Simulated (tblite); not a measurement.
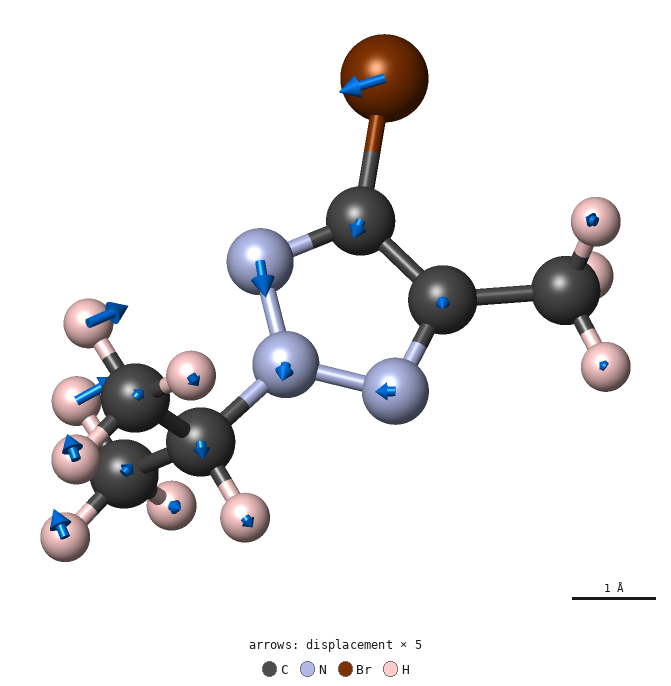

A relaxation of C6H10BrN3. The starting structure is drawn; blue arrows show the displacements, magnified 5 times. The two geometries are superimposed by the best rigid fit.

A ball-and-stick model, seen from a free direction.

Theory: tblite, GFN2-xTB geometry optimisation, gas phase. 

### What did the optimiser do to the structure, and how much energy did it gain?

The atom that moves furthest after the best rigid fit is an H atom (0.12 Å). Largest moves by element: H 0.12 Å, Br 0.12 Å, N 0.09 Å, C 0.05 Å. Some distances before and after: N–N 1.360 → 1.311 Å, C–H 1.107 → 1.087 Å, C–N 1.456 → 1.441 Å, C–C 1.491 → 1.480 Å. Bond angles that change, for instance: C–N–N 101.8° → 105.8°, C–C–N 121.2° → 124.9°, N–C–C 109.6° → 106.2°. After 46 geometry steps the energy has fallen by 23.2 kJ/mol.

Cost: the GFN2-xTB geometry optimisation behind this (20 atoms in its input) took 0.32 s of wall time on one thread of Arm Neoverse V2, with a peak memory of 0.18 GiB. The host was shared with other jobs, which can slow a run.
